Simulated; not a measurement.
# Electron bands of GeH

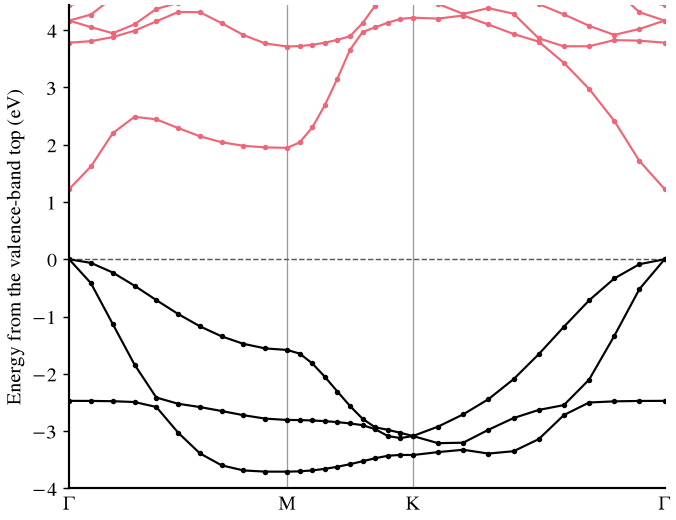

A single layer of GeH with a hexagonal cell, 3.8 Å from its lowest to its highest nuclei, with a = 4.001 Å in the plane. The bands below were calculated with the PBEsol functional (a plane-wave cutoff of 420 eV and 6 × 6 × 1 k-points). Dots are the computed points. Zero is the top of the valence band.

Both band edges lie at Γ on this path. The gap is 1.23 eV and direct on this path, to within 0.01 eV. The uppermost set of filled bands, three in number, spans 3.7 eV on these lines. PBEsol as a rule gives too small a gap, so the measured one is probably larger. The run leaves out spin–orbit coupling, which splits some of these bands by up to a few tenths of an eV.

| point | highest filled (eV) | lowest empty (eV) | difference (eV) |
| --- | --- | --- | --- |
| Γ | 0.00 | 1.23 | 1.23 |
| M | −1.58 | 1.95 | 3.53 |
| K | −3.09 | 4.22 | 7.30 |

Run time: 12 s on 1 × NVIDIA H100 80GB HBM3 (shared by up to 6 runs) with 3 threads of AMD EPYC 7R13 (Zen 3), shared host (SCF and bands, PBEsol, GeH, 4 atoms, k-mesh 6×6×1, cutoff 420 eV).
